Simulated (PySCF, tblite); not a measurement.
# C₄H₆O: changes of charge, part 3 of 4

tblite 0.8.0 and PySCF 2.14.0. Atoms count from 0. Earlier steps stand in the parts before.

## (13) Harmonic vibrations (C4H6O+ (doublet), C[CH][CH+]C=O): PBE0-D3(BJ)/ma-def2-SVP

Job settings and geometry (Å):

```
{"job": {"xc": "PBE0", "basis": "ma-def2-SVP", "d3": "d3bj", "grid": 2, "kind": "hessian"}, "charge": 1, "multiplicity": 2}
C     -1.731647     0.243365     0.117940
C     -0.429879    -0.313232    -0.140840
C      0.797471     0.345665     0.114757
C      2.097264    -0.273473    -0.185457
O      3.113208     0.349363     0.034989
H     -1.742998     1.263443     0.518190
H     -2.280958    -0.456185     0.792647
H     -2.355833     0.155210    -0.800342
H     -0.376566    -1.326646    -0.567448
H      0.814942     1.355739     0.545567
H      2.106751    -1.301324    -0.611980
```

What it wrote:

```text
coarse grid: 9152 points
cycle   1  E = -230.2485817102  dE =  8.960e-01  |g| = 5.462e-01  |ddm| = 2.755e+00
cycle   2  E = -227.8589763173  dE =  2.390e+00  |g| = 1.917e+00  |ddm| = 2.431e+00
cycle   3  E = -230.3627073828  dE = -2.504e+00  |g| = 2.319e-01  |ddm| = 2.497e+00
cycle   4  E = -230.3939125260  dE = -3.121e-02  |g| = 9.925e-02  |ddm| = 4.109e-01
cycle   5  E = -230.3990722683  dE = -5.160e-03  |g| = 2.597e-02  |ddm| = 1.252e-01
cycle   6  E = -230.3994614360  dE = -3.892e-04  |g| = 1.155e-02  |ddm| = 3.656e-02
cycle   7  E = -230.3996141031  dE = -1.527e-04  |g| = 6.330e-03  |ddm| = 2.589e-02
cycle   8  E = -230.3997295908  dE = -1.155e-04  |g| = 3.613e-03  |ddm| = 2.918e-02
cycle   9  E = -230.3998044438  dE = -7.485e-05  |g| = 2.565e-03  |ddm| = 2.731e-02
cycle  10  E = -230.3998630773  dE = -5.863e-05  |g| = 2.749e-03  |ddm| = 2.339e-02
cycle  11  E = -230.3998438232  dE =  1.925e-05  |g| = 2.590e-03  |ddm| = 7.624e-03
cycle  12  E = -230.3997849454  dE =  5.888e-05  |g| = 2.615e-03  |ddm| = 2.827e-02
cycle  13  E = -230.3997245959  dE =  6.035e-05  |g| = 1.974e-03  |ddm| = 6.541e-02
cycle  14  E = -230.3997256668  dE = -1.071e-06  |g| = 1.371e-03  |ddm| = 4.285e-03
final grid: 88272 points
cycle  15  E = -230.4389339623  dE =  5.734e-07  |g| = 8.406e-03  |ddm| = 4.875e-02
cycle  16  E = -230.4388258737  dE =  1.081e-04  |g| = 1.818e-02  |ddm| = 3.702e-02
cycle  17  E = -230.4389646721  dE = -1.388e-04  |g| = 1.229e-03  |ddm| = 2.813e-02
cycle  18  E = -230.4389654634  dE = -7.914e-07  |g| = 1.977e-04  |ddm| = 1.581e-03
cycle  19  E = -230.4389655606  dE = -9.715e-08  |g| = 1.497e-04  |ddm| = 7.048e-04
cycle  20  E = -230.4389656627  dE = -1.021e-07  |g| = 1.120e-04  |ddm| = 8.808e-04
cycle  21  E = -230.4389657812  dE = -1.185e-07  |g| = 1.081e-04  |ddm| = 1.079e-03
cycle  22  E = -230.4389657756  dE =  5.543e-09  |g| = 1.075e-04  |ddm| = 4.911e-05
cycle  23  E = -230.4389655895  dE =  1.862e-07  |g| = 5.891e-05  |ddm| = 2.387e-03
cycle  24  E = -230.4389655499  dE =  3.960e-08  |g| = 2.362e-05  |ddm| = 1.549e-03
cycle  25  E = -230.4389655495  dE =  3.485e-10  |g| = 1.732e-05  |ddm| = 3.281e-04
cycle  26  E = -230.4389655498  dE = -2.339e-10  |g| = 3.523e-06  |ddm| = 5.790e-05
cycle  27  E = -230.4389655498  dE = -9.265e-12  |g| = 3.286e-06  |ddm| = 1.644e-05
converged SCF energy = -230.4389655498

mode    cm-1
  1      85.2
  2     106.3
  3     198.8
  4     212.3
  5     440.6
  6     524.8
  7     747.3
  8     820.3
  9     900.5
 10     994.2
 11    1033.7
 12    1095.2
 13    1186.7
 14    1222.7
 15    1275.0
 16    1286.1
 17    1348.4
 18    1392.4
 19    1438.6
 20    1605.0
 21    1643.5
 22    2955.8
 23    2995.1
 24    3032.1
 25    3165.3
 26    3197.7
 27    3210.2
ZPE 227.971  H(298)-E 247.003  G(298)-E 149.303 kJ/mol  S 327.69 J/(mol K)
```

Wall time 5.5 min (1 thread of Intel Xeon Platinum 8488C, shared host); peak memory 2 GiB.

Zero-point energy 227.97 kJ/mol (xTB gave 217.60).

## (14) Single point (C4H6O): wB97X-D3(BJ)/ma-def2-TZVP

Geometry: PBE0-D3(BJ)/ma-def2-SVP, that of another charge or spin state.

Settings changed since step 13:

```diff
@@ -1,2 +1,2 @@
-{"job": {"xc": "PBE0", "basis": "ma-def2-SVP", "d3": "d3bj", "grid": 2, "kind": "hessian"}, "charge": 1, "multiplicity": 2}
+{"job": {"kind": "sp", "xc": "wB97X", "basis": "ma-def2-TZVP", "d3": "d3bj", "grid": 2}, "charge": 0, "multiplicity": 1}
 C     -1.731647     0.243365     0.117940
```

What it wrote:

```text
coarse grid: 9152 points
cycle   1  E = -231.2618333309  dE =  7.081e-01  |g| = 8.216e-01  |ddm| = 2.442e+00
cycle   2  E = -231.1089453425  dE =  1.529e-01  |g| = 1.288e+00  |ddm| = 3.154e+00
cycle   3  E = -231.4104794013  dE = -3.015e-01  |g| = 4.870e-02  |ddm| = 2.408e+00
cycle   4  E = -231.4115199194  dE = -1.041e-03  |g| = 2.568e-02  |ddm| = 1.637e-01
cycle   5  E = -231.4117592575  dE = -2.393e-04  |g| = 1.015e-02  |ddm| = 6.531e-02
cycle   6  E = -231.4118087634  dE = -4.951e-05  |g| = 3.472e-03  |ddm| = 3.179e-02
cycle   7  E = -231.4118170737  dE = -8.310e-06  |g| = 2.140e-03  |ddm| = 1.533e-02
final grid: 88272 points
cycle   8  E = -231.4015628741  dE = -3.449e-05  |g| = 5.473e-03  |ddm| = 7.761e-02
cycle   9  E = -231.4015600752  dE =  2.799e-06  |g| = 7.002e-03  |ddm| = 1.005e-02
cycle  10  E = -231.4015688973  dE = -8.822e-06  |g| = 5.343e-04  |ddm| = 5.152e-03
cycle  11  E = -231.4015689549  dE = -5.768e-08  |g| = 2.786e-04  |ddm| = 9.346e-04
cycle  12  E = -231.4015689774  dE = -2.242e-08  |g| = 9.135e-05  |ddm| = 5.441e-04
cycle  13  E = -231.4015689801  dE = -2.752e-09  |g| = 3.087e-05  |ddm| = 2.110e-04
converged SCF energy = -231.4015689801
```

It took 8.8 s on 1 thread of Intel Xeon Platinum 8488C, shared host.

## (15) Single point (C4H6O+ (doublet), C[CH][CH+]C=O): wB97X-D3(BJ)/ma-def2-TZVP

Geometry: PBE0-D3(BJ)/ma-def2-SVP.

Settings changed since step 14:

```diff
@@ -1,2 +1,2 @@
-{"job": {"kind": "sp", "xc": "wB97X", "basis": "ma-def2-TZVP", "d3": "d3bj", "grid": 2}, "charge": 0, "multiplicity": 1}
+{"job": {"kind": "sp", "xc": "wB97X", "basis": "ma-def2-TZVP", "d3": "d3bj", "grid": 2}, "charge": 1, "multiplicity": 2}
 C     -1.731647     0.243365     0.117940
```

What it wrote:

```text
final grid: 88272 points
cycle   1  E = -231.0285979309  dE = -2.727e-02  |g| = 1.675e-01  |ddm| = 5.007e-01
cycle   2  E = -231.0357578982  dE = -7.160e-03  |g| = 1.228e-01  |ddm| = 2.500e-01
cycle   3  E = -231.0429731411  dE = -7.215e-03  |g| = 3.095e-02  |ddm| = 1.163e-01
cycle   4  E = -231.0433570334  dE = -3.839e-04  |g| = 9.000e-03  |ddm| = 2.249e-02
cycle   5  E = -231.0434868492  dE = -1.298e-04  |g| = 4.887e-03  |ddm| = 1.445e-02
cycle   6  E = -231.0435401768  dE = -5.333e-05  |g| = 2.103e-03  |ddm| = 9.524e-03
cycle   7  E = -231.0435602573  dE = -2.008e-05  |g| = 1.128e-03  |ddm| = 6.354e-03
cycle   8  E = -231.0435662474  dE = -5.990e-06  |g| = 6.941e-04  |ddm| = 3.122e-03
cycle   9  E = -231.0435688503  dE = -2.603e-06  |g| = 3.451e-04  |ddm| = 2.441e-03
cycle  10  E = -231.0435693829  dE = -5.326e-07  |g| = 1.178e-04  |ddm| = 1.546e-03
cycle  11  E = -231.0435694194  dE = -3.650e-08  |g| = 5.096e-05  |ddm| = 4.351e-04
cycle  12  E = -231.0435694270  dE = -7.519e-09  |g| = 3.116e-05  |ddm| = 1.898e-04
converged SCF energy = -231.0435694270
```

Run time: 17 s. Hardware: 1 thread of Intel Xeon Platinum 8488C, shared host; peak memory 0.8 GiB.

## (16) Single point (C₄H₆O− (doublet)): wB97X-D3(BJ)/ma-def2-TZVP

Geometry: PBE0-D3(BJ)/ma-def2-SVP, that of another charge or spin state.

Job settings and geometry (Å):

```
{"job": {"kind": "sp", "xc": "wB97X", "basis": "ma-def2-TZVP", "d3": "d3bj", "grid": 2}, "charge": -1, "multiplicity": 2}
C     -1.760759     0.039922     0.069487
C     -0.337521    -0.341624    -0.120039
C      0.730092     0.432872     0.134626
C      2.089471    -0.062517    -0.099070
O      3.098192     0.572486     0.099472
H     -1.866751     1.061076     0.460777
H     -2.259689    -0.656120     0.764037
H     -2.309959    -0.029249    -0.884202
H     -0.148420    -1.353243    -0.506306
H      0.629788     1.453024     0.520637
H      2.143133    -1.112062    -0.491026
```

What it wrote:

```text
final grid: 88272 points
cycle   1  E = -231.3828426739  dE = -2.056e-02  |g| = 1.807e-01  |ddm| = 1.292e+00
cycle   2  E = -231.3902481450  dE = -7.405e-03  |g| = 1.411e-01  |ddm| = 8.543e-01
cycle   3  E = -231.3986181549  dE = -8.370e-03  |g| = 1.791e-02  |ddm| = 3.150e-01
cycle   4  E = -231.3988278895  dE = -2.097e-04  |g| = 8.063e-03  |ddm| = 6.436e-02
cycle   5  E = -231.3989989792  dE = -1.711e-04  |g| = 3.228e-03  |ddm| = 1.649e-01
cycle   6  E = -231.3990270493  dE = -2.807e-05  |g| = 1.668e-03  |ddm| = 5.568e-02
cycle   7  E = -231.3990341071  dE = -7.058e-06  |g| = 5.533e-04  |ddm| = 2.787e-02
cycle   8  E = -231.3990353664  dE = -1.259e-06  |g| = 2.754e-04  |ddm| = 8.664e-03
cycle   9  E = -231.3990355396  dE = -1.733e-07  |g| = 1.183e-04  |ddm| = 2.213e-03
cycle  10  E = -231.3990355932  dE = -5.358e-08  |g| = 7.428e-05  |ddm| = 1.253e-03
cycle  11  E = -231.3990356169  dE = -2.368e-08  |g| = 3.970e-05  |ddm| = 1.431e-03
cycle  12  E = -231.3990356209  dE = -4.052e-09  |g| = 2.114e-05  |ddm| = 5.645e-04
converged SCF energy = -231.3990356209
```

It took 17 s on 1 thread of Intel Xeon Platinum 8488C, shared host; peak memory 0.81 GiB.

## (17) Optimising the geometry with GFN2-xTB

This step treats C4H6O− (doublet), labelled `C[CH]/C=C/[O-]` (the label fixes atoms and charge, not where charge and spin sit).

Job settings and geometry (Å):

```
{"job": {"kind": "relax", "xc": "GFN2-xTB", "basis": "xTB"}, "charge": -1, "multiplicity": 2}
C     -1.744500     0.033800     0.064200
C     -0.348300    -0.333000    -0.143100
C      0.747500     0.425300     0.137800
C      2.087000    -0.047900    -0.119700
O      3.095000     0.568600     0.110800
H     -1.877700     1.059400     0.452000
H     -2.259300    -0.650300     0.753000
H     -2.298500    -0.020200    -0.879200
H     -0.139400    -1.360100    -0.507500
H      0.620400     1.450300     0.525900
H      2.136200    -1.116000    -0.497900
```

What it wrote:

```text
step      E/eV     max force
  0    -429.91239    5.057
  1    -429.97759    4.349
  2    -430.12544    1.149
  3    -430.14403    0.645
  4    -430.15458    0.542
  5    -430.17021    0.183
  6    -430.17163    0.129
  7    -430.17403    0.120
  8    -430.17545    0.143
  9    -430.17645    0.137
 10    -430.17762    0.138
 11    -430.17936    0.218
 12    -430.18191    0.244
 13    -430.18477    0.174
 14    -430.18687    0.104
 15    -430.18804    0.084
 16    -430.18884    0.079
 17    -430.18938    0.070
 18    -430.18965    0.036
 19    -430.18977    0.031
 20    -430.18984    0.022
 21    -430.18989    0.021
 22    -430.18993    0.018
 23    -430.18997    0.019
 24    -430.19000    0.018
 25    -430.19003    0.012
 26    -430.19004    0.007
```

Hardware: 1 thread of Intel Xeon Platinum 8488C, shared host.

Step by step:

```
step  energy from step 0 (eV)  largest force (eV/Å)
   0                   0.0000                5.0571
   1                  -0.0652                4.3490
   2                  -0.2131                1.1489
   3                  -0.2316                0.6449
   4                  -0.2422                0.5416
   5                  -0.2578                0.1827
   6                  -0.2592                0.1291
   7                  -0.2616                0.1204
   8                  -0.2631                0.1428
   9                  -0.2641                0.1368
  10                  -0.2652                0.1382
  11                  -0.2670                0.2176
  12                  -0.2695                0.2443
  13                  -0.2724                0.1742
  14                  -0.2745                0.1036
  15                  -0.2756                0.0841
  16                  -0.2765                0.0792
  17                  -0.2770                0.0703
  18                  -0.2773                0.0360
  19                  -0.2774                0.0313
  20                  -0.2774                0.0220
  21                  -0.2775                0.0206
  22                  -0.2775                0.0184
  23                  -0.2776                0.0193
  24                  -0.2776                0.0178
  25                  -0.2776                0.0117
  26                  -0.2776                0.0067
```

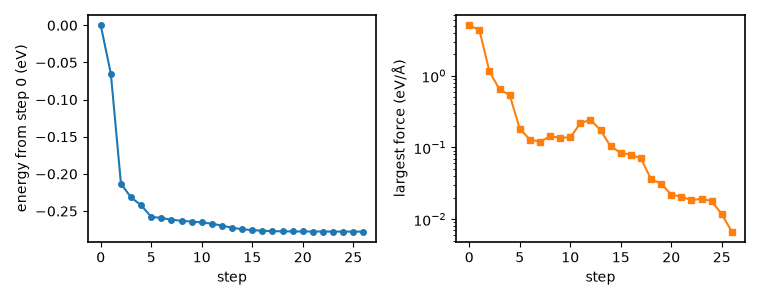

Energy and force, step by step.

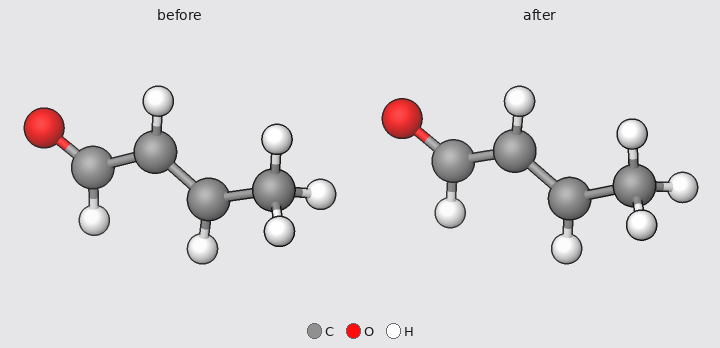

Before and after, at one scale.

Close pairs (by a distance rule), those that changed most:

```
  bond  before (Å)  after (Å)  change (Å)
 C3–O4       1.204      1.270      +0.066
 C2–C3       1.444      1.394      -0.049
 C0–C1       1.458      1.493      +0.035
 C1–H8       1.110      1.084      -0.026
 C1–C2       1.362      1.386      +0.024
 C2–H9       1.103      1.088      -0.016
 C0–H5       1.105      1.090      -0.014
C3–H10       1.134      1.121      -0.013
```

The next job starts from the end point, and lists it.

## (18) Vibrational analysis with GFN2-xTB

Job settings and geometry (Å):

```
{"job": {"kind": "ir", "xc": "GFN2-xTB", "basis": "xTB"}, "charge": -1, "multiplicity": 2}
C     -1.760280     0.040527     0.063042
C     -0.355324    -0.416656    -0.154762
C      0.759971     0.364593     0.104546
C      2.085990    -0.022246    -0.086692
O      3.128406     0.666302     0.140285
H     -1.771937     1.059117     0.452223
H     -2.301551    -0.597949     0.779383
H     -2.351870     0.031267    -0.866340
H     -0.229549    -1.421400    -0.541257
H      0.596223     1.368034     0.490547
H      2.218346    -1.061682    -0.484508
```

What it wrote:

```text
mode    cm-1     km/mol
  1      99.1      0.00
  2     177.2      0.21
  3     203.1      3.29
  4     249.8     12.30
  5     448.3      3.38
  6     526.8      7.13
  7     529.6      8.56
  8     760.4     16.54
  9     907.4      2.56
 10     950.9     17.83
 11    1029.0      0.12
 12    1095.3      9.73
 13    1203.0     43.72
 14    1237.8     99.06
 15    1256.8     10.00
 16    1364.1     48.76
 17    1400.8     52.06
 18    1465.0    201.46
 19    1500.1      0.14
 20    1531.5      5.93
 21    1649.5    219.58
 22    2562.5    408.55
 23    2781.9    165.83
 24    2839.8    306.09
 25    2981.8     51.72
 26    2992.2    127.04
 27    3011.8    223.79
ZPE 219.846  H(298)-E 238.619  G(298)-E 141.975 kJ/mol  S 324.14 J/(mol K)
```

Hardware: 1 thread of Intel Xeon Platinum 8488C, shared host.

Which atoms move in the most intense modes:

```
cm⁻¹  km/mol                      atoms
1238    99.1           H8 67 %, C2 17 %
1465   201.5  C1 34 %, C3 18 %, C2 13 %
1650   219.6  C3 44 %, C2 30 %, O4 10 %
2562   408.6                   H10 94 %
2782   165.8           H7 46 %, H6 45 %
2840   306.1           H6 48 %, H7 47 %
2992   127.0           H5 68 %, H9 23 %
3012   223.8                    H8 90 %
```

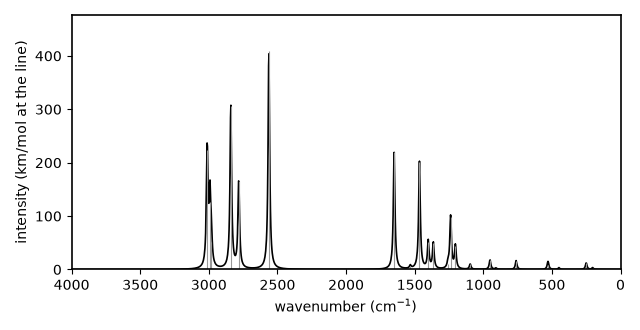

The infrared spectrum from these modes, unscaled. Lines are broadened to a width of 14 cm⁻¹ (Lorentzian).

## (19) Optimising the geometry at PBE0-D3(BJ)/ma-def2-SVP

This step treats C₄H₆O− (doublet), labelled `C[CH]/C=C/[O-]` (the label fixes atoms and charge, not where charge and spin sit).

Settings changed since step 18:

```diff
@@ -1,2 +1,2 @@
-{"job": {"kind": "ir", "xc": "GFN2-xTB", "basis": "xTB"}, "charge": -1, "multiplicity": 2}
+{"job": {"xc": "PBE0", "basis": "ma-def2-SVP", "d3": "d3bj", "grid": 1, "kind": "geom"}, "charge": -1, "multiplicity": 2}
 C     -1.760280     0.040527     0.063042
```

What it wrote:

```text
step   0  E = -230.80748828  max force = 0.016546
step   1  E = -230.80892670  max force = 0.002649
step   2  E = -230.80895715  max force = 0.000272
step   3  E = -230.80896395  max force = 0.000663
step   4  E = -230.80897740  max force = 0.000690
step   5  E = -230.80898181  max force = 0.000244
optimisation converged
```

It took 30 s on 1 thread of Intel Xeon Platinum 8488C, shared host.

The steps of the relaxation:

```
step  energy from step 0 (eV)  largest force component (eV/Å)
   0                   0.0000                          0.8508
   1                  -0.0391                          0.1362
   2                  -0.0400                          0.0140
   3                  -0.0402                          0.0341
   4                  -0.0405                          0.0355
   5                  -0.0406                          0.0125
```

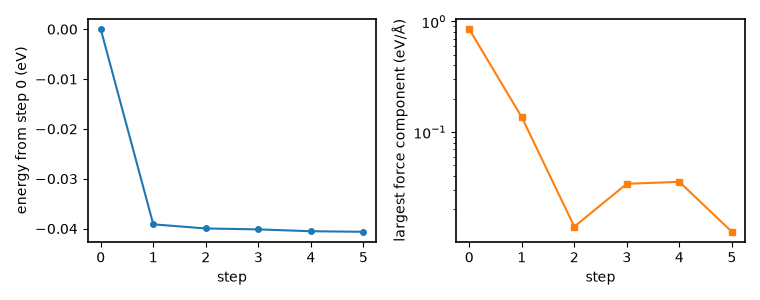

Energy and force, step by step.

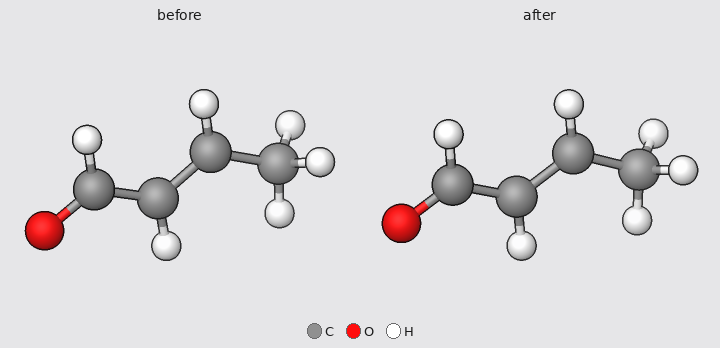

Before and after, at one scale.

Distances of close pairs at the start and the end, largest changes first:

```
  bond  before (Å)  after (Å)  change (Å)
 C1–C2       1.386      1.404      +0.018
 C2–C3       1.394      1.412      +0.017
 C1–H8       1.084      1.099      +0.015
 C2–H9       1.088      1.101      +0.014
 C0–H5       1.090      1.104      +0.014
 C0–H7       1.102      1.113      +0.011
 C0–H6       1.102      1.112      +0.011
C3–H10       1.121      1.128      +0.007
```

The final coordinates are the input of the step that follows.

```
                         at the end point                 value
  point group (found at 0.08 Å tolerance)                    Cs
rotational constants (GHz, main isotopes)  31.717, 2.105, 1.999
                                     ⟨S²⟩                 0.765
```

[end of part 3 of 4]
